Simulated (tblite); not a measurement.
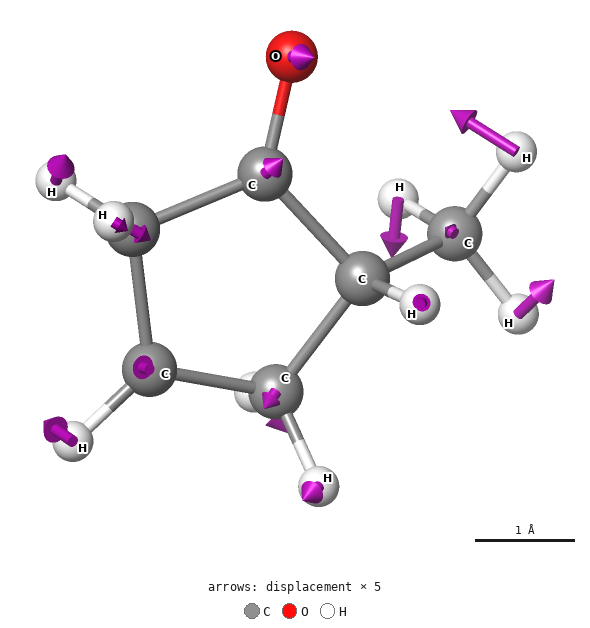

This is a relaxation of C₆H₉O (multiplicity 2). The starting structure is drawn; purple arrows show the displacements, 5 times their true length. The two geometries are superimposed by the best rigid fit.

The picture is a ball-and-stick view, seen at a tilt.

The calculation used GFN2-xTB geometry optimisation, gas phase (tblite 0.8.0). 

> What did the optimiser do to the structure, and how much energy did it gain?

The energy falls by 14.6 kJ/mol in 49 geometry steps. The atom that moves furthest after the best rigid fit is an H atom (0.17 Å). Largest moves by element: H 0.17 Å, O 0.07 Å, C 0.06 Å. Some distances before and after: C–O 1.230 → 1.201 Å, C–C 1.506 → 1.534 Å, C–C 1.497 → 1.481 Å, C–H 1.084 → 1.099 Å. Bond angles that change, for instance: H–C–H 111.4° → 105.4°, C–C–C 100.7° → 105.0°, C–C–C 112.9° → 108.7°.

Time and hardware: the GFN2-xTB geometry optimisation behind this (16 atoms in its input) took 0.37 s (wall time) on one thread of Intel Xeon Platinum 8259CL, with a peak memory of 0.18 GiB. The host was shared with other jobs.
